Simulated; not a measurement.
# Infrared and Raman spectrum of Al₃GaN₄ from first principles

Al₃GaN₄ in the trigonal space group P3m1, a = 3.151 Å and c = 10.162 Å. The modes were computed with PBE by linear response (a plane-wave cutoff of 420 eV and 9 × 9 × 2 k-points), at the computed lattice constants. Each line is drawn with a width of 6 cm⁻¹, chosen for the plot; the lines are those of transverse modes, and the longitudinal ones of polar modes lie higher.

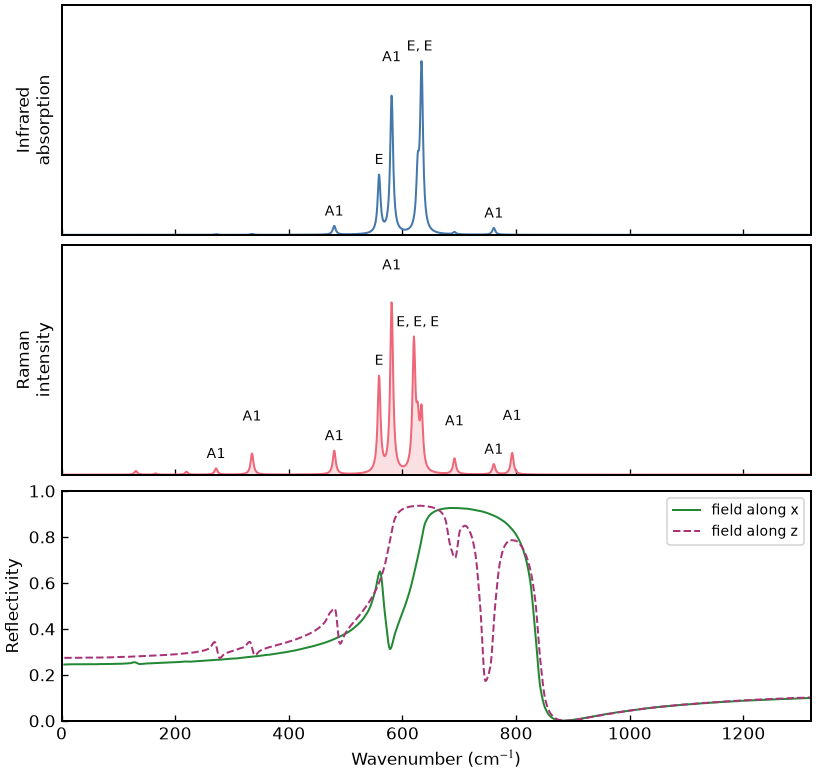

Of the 24 modes at the zone centre three are acoustic. The other 21 lie at 14 frequencies. In the infrared spectrum the E mode at 633.7 cm⁻¹ is the strongest. In the Raman spectrum the A1 mode at 581.0 cm⁻¹ is the strongest. The crystal lacks a centre of inversion, which lets modes appear in both spectra: 335, 480, 559 and 581 cm⁻¹ among others. With the field along x more than 80 % of the light is reflected from about 635 to 800 cm⁻¹: the reststrahlen band. The reflectivity treats each mode as an oscillator whose damping is assumed to be 2 % of its frequency.

| frequency (cm⁻¹) | modes | symmetry | infrared (strongest = 100) | Raman (strongest = 100) |
| --- | --- | --- | --- | --- |
| 130.9 | 2 | E | 0 | 2.2 |
| 165.8 | 2 | E | 0 | 0.7 |
| 219.9 | 2 | E | 0 | 1.7 |
| 272.0 | 1 | A1 | 0.4 | 3.7 |
| 335.3 | 1 | A1 | 0.5 | 12 |
| 480.0 | 1 | A1 | 5.3 | 14 |
| 558.9 | 2 | E | 35 | 56 |
| 581.0 | 1 | A1 | 84 | 100 |
| 620.2 | 2 | E | 0.2 | 74 |
| 626.9 | 2 | E | 33 | 24 |
| 633.7 | 2 | E | 100 | 33 |
| 691.6 | 1 | A1 | 1.4 | 9.2 |
| 760.8 | 1 | A1 | 4.2 | 6.0 |
| 793.1 | 1 | A1 | 0 | 13 |

The structure was drawn up for calculations; no measured crystal of this kind stands behind it.

The run (DFPT phonons and Raman tensors, PBE, Al3GaN4, 8 atoms, k-mesh 9×9×2, cutoff 420 eV) took 3.5 min on 8 threads of Intel Xeon Platinum 8488C (Sapphire Rapids), shared host.
